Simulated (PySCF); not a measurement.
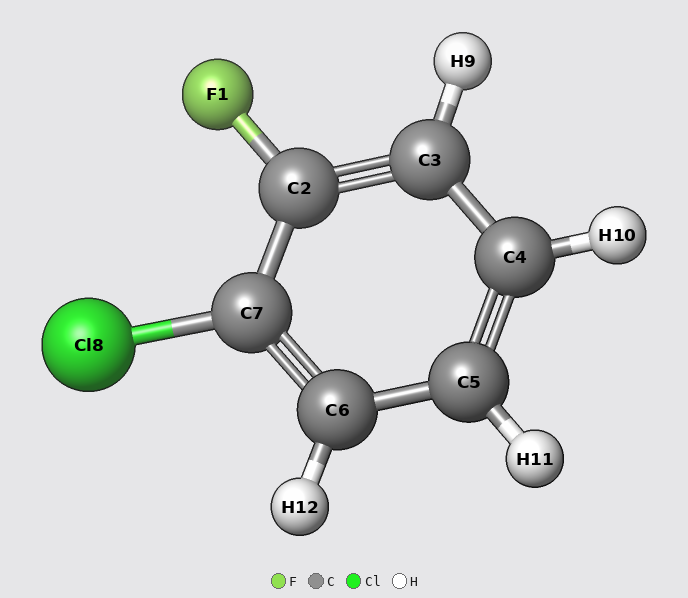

The geometry was computed by an optimisation with PBE0-D3(BJ)/def2-TZVP. No frequency run is at hand to confirm it as a minimum. Electric field gradients from the ground-state density, PBE0/pcJ-2 (PySCF 2.14.0), non-relativistic apart from any core potentials.

Give the largest field-gradient component, the quadrupole coupling constant and the asymmetry for 35Cl at Cl8 (Q = −81.7 mb).

| atom | V_zz (a.u.) | e²qQ/h (MHz) | η |
| --- | --- | --- | --- |
| Cl8 | 3.829 | −73.5 | 0.11 |

The PBE0/pcJ-2 indirect spin-spin coupling run behind this (12 atoms in its input) needed 3.1 min on 2 threads of AMD EPYC, with a peak memory of 3.2 GiB. The host was shared with other jobs.
